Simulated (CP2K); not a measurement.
# C3H5N (SMILES CC1=CN1) at PM6

Aim: the vertical ionisation energy of C3H5N at PM6, from 2 runs. 

The results are computed with CP2K 2026.2.

4 further runs of the same task are left out: 2 that didn't finish, 2 set aside as unsound or not needed.

## 1. The molecule

C3H5N: 9 atoms, total charge 0, spin state singlet. As SMILES, `CC1=CN1`. The shape is that of a GFN2-xTB optimisation.

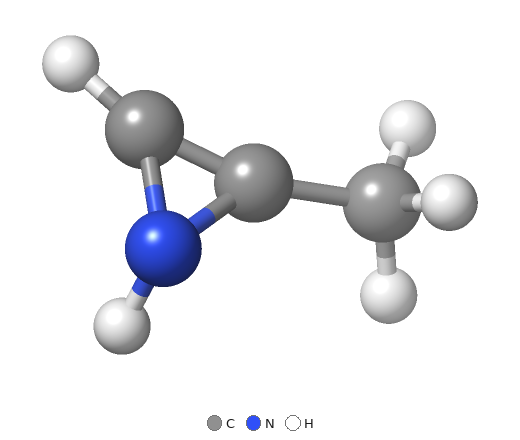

The structure, seen from a chosen angle (carbon grey, nitrogen blue, hydrogen white).

## 2. Energy and forces at PM6

molecule.inp reads:

```
&GLOBAL
 PROJECT_NAME molecule
 RUN_TYPE ENERGY_FORCE
 PRINT_LEVEL MEDIUM
&END GLOBAL
&FORCE_EVAL
 METHOD QS
 &DFT
  &QS
   METHOD PM6
   EPS_DEFAULT 1.0E-10
   &SE
    &COULOMB
     CUTOFF [angstrom] 50
     RC_RANGE [angstrom] 0
    &END COULOMB
    &EXCHANGE
     CUTOFF [angstrom] 50
     RC_RANGE [angstrom] 0
    &END EXCHANGE
   &END SE
  &END QS
  &POISSON
   PERIODIC NONE
   POISSON_SOLVER ANALYTIC
  &END POISSON
  &SCF
   SCF_GUESS ATOMIC
   EPS_SCF 1.0E-06
   MAX_SCF 40
   &OT
    MINIMIZER DIIS
    PRECONDITIONER FULL_ALL
   &END OT
   &OUTER_SCF
    EPS_SCF 1.0E-06
    MAX_SCF 10
   &END OUTER_SCF
  &END SCF
  &PRINT
   &MOMENTS
    PERIODIC F
    REFERENCE COM
    MAX_MOMENT 1
   &END MOMENTS
   &MO_CUBES
    NLUMO 1
    NHOMO -1
    WRITE_CUBE F
   &END MO_CUBES
   &HIRSHFELD OFF
   &END HIRSHFELD
  &END PRINT
 &END DFT
 &SUBSYS
  &CELL
   ABC 10.3 12 11.3
   PERIODIC NONE
  &END CELL
  &COORD
   C      0.168220     1.027170    -0.778040
   C      0.018960    -0.219090    -0.036360
   C      0.374140    -1.335540     0.490570
   N     -1.033120    -0.900560     0.758250
   H     -0.544970     1.052170    -1.602040
   H     -0.046250     1.873830    -0.124500
   H      1.180020     1.115160    -1.168630
   H      1.013370    -2.132030     0.764640
   H     -1.130380    -0.481100     1.696110
  &END COORD
  &TOPOLOGY
   &CENTER_COORDINATES
   &END CENTER_COORDINATES
  &END TOPOLOGY
 &END SUBSYS
 &PRINT
  &FORCES ON
  &END FORCES
 &END PRINT
&END FORCE_EVAL
```

Run with:

```console
OMP_NUM_THREADS=1 cp2k.psmp -i molecule.inp > molecule.out 2>&1
```

What it wrote:

```text
CP2K| version string:                                       CP2K version 2026.2
[...]
 GLOBAL| Method name                                                        CP2K
[...]
 GLOBAL| Run type                                                   ENERGY_FORCE
[...]
                             - Atoms:                                          9
[...]
                             - Spherical basis functions:                     21
[...]
 Number of electrons:                                                         22
[...]
     1 OT DIIS     0.15E+00    0.0     0.39158709       -17.9709285244 -1.80E+01
[...]
     5 OT DIIS     0.15E+00    0.0     0.00000088       -22.4917241499 -6.46E-10
  *** SCF run converged in     5 steps ***
  Core-core repulsion energy [eV]:                           1373.73028708500715
  Core Hamiltonian energy [eV]:                              -980.62547072218513
  Two-electron integral energy [eV]:                        -2010.27151160452490
  Electronic energy [eV]:                                   -1985.76122652444747
  Total energy [eV]:                                         -612.03093943944043
  Atomic reference energy [eV]:                               615.21937335019106
  Heat of formation [kcal/mol]:                                73.52703853324645
[...]
 SE_DIPOLE| Moment [Debye]         -2.06215132      -2.06013668      -0.30408420
 SE_DIPOLE| Derivative [a.u.]       0.00000000       0.00000000       0.00000000
 *** WARNING in qs_scf_post_se.F:140 :: Printing of MO cube files not ***
 *** implemented for Semi-Empirical method.                           ***
 ENERGY| Total FORCE_EVAL ( QS ) energy [hartree]            -22.491724149980477
 FORCES| Atomic forces [hartree/bohr]
 FORCES|   Atom     x               y               z               |f|
 FORCES|      1 -1.42191494E-03 -1.48935819E-02  9.38795932E-03   1.76627972E-02
 FORCES|      2 -3.88415413E-03  4.59758172E-02 -2.70499905E-02   5.34842445E-02
 FORCES|      3  2.31229095E-02 -4.24897914E-02  2.08173808E-02   5.26632192E-02
 FORCES|      4 -1.09747088E-02 -3.32310087E-04  8.85891340E-03   1.41079768E-02
 FORCES|      5 -4.05163797E-03  2.13201528E-03 -7.18054581E-03   8.51595547E-03
 FORCES|      6 -4.93655777E-04  7.10499964E-03  1.82899759E-03   7.35322706E-03
 FORCES|      7  5.74013281E-03  3.23592974E-03 -4.18782214E-03   7.80757454E-03
 FORCES|      8 -3.33142105E-03  1.40061497E-03 -3.63948831E-03   5.12893397E-03
 FORCES|      9 -4.70554961E-03 -2.13369341E-03  1.16459569E-03   5.29633154E-03
 FORCES| Sum    -1.45716772E-16  5.27355937E-16 -4.16333634E-16
 FORCES| Total atomic force                                       6.87510987E-16
[...]
```

Wall time 0.44 s (1 thread of Arm Neoverse V2, shared host).

## 3. The doublet cation, same level

molecule.inp reads:

```
&GLOBAL
   PROJECT molecule
   RUN_TYPE ENERGY_FORCE
   PRINT_LEVEL MEDIUM
&END GLOBAL

&FORCE_EVAL
   METHOD QS
   &DFT
      CHARGE 1
      MULTIPLICITY 2
      UNRESTRICTED_KOHN_SHAM T
      &QS
         METHOD PM6
         EPS_DEFAULT 1.0E-10
         &SE
            &COULOMB
               CUTOFF [angstrom] 50
               RC_RANGE [angstrom] 0
            &END COULOMB
            &EXCHANGE
               CUTOFF [angstrom] 50
               RC_RANGE [angstrom] 0
            &END EXCHANGE
         &END SE
      &END QS
      &POISSON
         PERIODIC NONE
         POISSON_SOLVER ANALYTIC
      &END POISSON
      &SCF
         SCF_GUESS ATOMIC
         EPS_SCF 1.0E-06
         MAX_SCF 40
         &OT ON
            MINIMIZER DIIS
            PRECONDITIONER FULL_SINGLE_INVERSE
         &END OT
         &OUTER_SCF
            EPS_SCF 1.0E-06
            MAX_SCF 8
         &END OUTER_SCF
      &END SCF
      &PRINT
         &MOMENTS
            PERIODIC F
            REFERENCE COM
            MAX_MOMENT 1
         &END MOMENTS
         &MO_CUBES
            NLUMO 3
            NHOMO -1
            WRITE_CUBE F
         &END MO_CUBES
         &HIRSHFELD OFF
         &END HIRSHFELD
      &END PRINT
   &END DFT
   # structure
   &SUBSYS
      &CELL
         ABC [angstrom] 10.3 12 11.3
         PERIODIC NONE
      &END CELL
      &COORD
         C      0.168220     1.027170    -0.778040
         C      0.018960    -0.219090    -0.036360
         C      0.374140    -1.335540     0.490570
         N     -1.033120    -0.900560     0.758250
         H     -0.544970     1.052170    -1.602040
         H     -0.046250     1.873830    -0.124500
         H      1.180020     1.115160    -1.168630
         H      1.013370    -2.132030     0.764640
         H     -1.130380    -0.481100     1.696110
      &END COORD
      &TOPOLOGY
         &CENTER_COORDINATES
         &END CENTER_COORDINATES
      &END TOPOLOGY
   &END SUBSYS
   &PRINT
      &FORCES ON
      &END FORCES
   &END PRINT
&END FORCE_EVAL
```

Run with:

```console
OMP_NUM_THREADS=1 cp2k.psmp molecule.inp > molecule.out
```

What it wrote:

```text
CP2K| version string:                                       CP2K version 2026.2
[...]
 GLOBAL| Method name                                                        CP2K
[...]
 GLOBAL| Run type                                                   ENERGY_FORCE
[...]
                             - Atoms:                                          9
[...]
                             - Spherical basis functions:                     21
[...]
 Number of electrons:                                                         11
[...]
     1 OT DIIS     0.80E-01    0.0     0.18855172       -17.6640246812 -1.77E+01
[...]
    26 OT DIIS     0.80E-01    0.0     0.00000081       -22.1690442880 -2.45E-10
  *** SCF run converged in    26 steps ***
  Core-core repulsion energy [eV]:                           1373.73028708500715
  Core Hamiltonian energy [eV]:                              -948.21023035120061
  Two-electron integral energy [eV]:                        -2057.54086117439874
  Electronic energy [eV]:                                   -1976.98066093839975
  Total energy [eV]:                                         -603.25037385339283
  Atomic reference energy [eV]:                               615.21937335019106
  Heat of formation [kcal/mol]:                               276.01170726424607
[...]
 SE_DIPOLE| Moment [Debye]         -0.71105865      -0.36110753      -1.52602058
 SE_DIPOLE| Derivative [a.u.]       0.00000000       0.00000000       0.00000000
 *** WARNING in qs_scf_post_se.F:140 :: Printing of MO cube files not ***
 *** implemented for Semi-Empirical method.                           ***
 ENERGY| Total FORCE_EVAL ( QS ) energy [hartree]            -22.169044288026434
 FORCES| Atomic forces [hartree/bohr]
 FORCES|   Atom     x               y               z               |f|
 FORCES|      1 -3.31294057E-03 -3.18004830E-02  2.18987339E-02   3.87530752E-02
 FORCES|      2 -4.41495720E-02  9.04300351E-02 -5.36335378E-02   1.14032155E-01
 FORCES|      3 -9.60834004E-03 -8.28026948E-02  4.09623637E-02   9.28790703E-02
 FORCES|      4  8.49497006E-02  2.21138497E-02  3.63838773E-03   8.78561998E-02
 FORCES|      5 -7.32623072E-03  4.90367494E-03 -1.31081154E-02   1.57969103E-02
 FORCES|      6 -1.81287084E-03  1.36347732E-02  2.67766702E-03   1.40129741E-02
 FORCES|      7  1.09426217E-02  5.24687605E-03 -8.01990875E-03   1.45461202E-02
 FORCES|      8  6.34543703E-03 -1.04885302E-02  6.17771095E-04   1.22741794E-02
 FORCES|      9 -3.60278052E-02 -1.12375010E-02  4.96663853E-03   3.80650978E-02
 FORCES| Sum     4.85722573E-16  4.57966998E-16  2.77555756E-16
 FORCES| Total atomic force                                       7.22978137E-16
[...]
```

It took 0.88 s on 1 thread of Arm Neoverse V2, shared host.

## 4. Summary of results

Level: PM6.

| quantity | value |
| --- | --- |
| singlet C3H5N: total energy | -22.49172 Eh |
| singlet C3H5N: dipole moment | 2.93 D |
| singlet C3H5N: heat of formation at this unrelaxed shape | 73.5 kcal/mol |
| singlet C3H5N: largest force on an atom | 2.750 eV/Å |
| doublet cation: total energy | -22.16904 Eh |
| doublet cation: heat of formation at this unrelaxed shape | 276.0 kcal/mol |
| doublet cation: largest force on an atom | 5.864 eV/Å |
| vertical ionisation energy (to the doublet cation) | 8.781 eV |

Removing an electron at fixed nuclei costs 8.78 eV (202 kcal/mol). The largest force (singlet C3H5N) is 2.75 eV/Å: the shape isn't a stationary point for this species at this level.
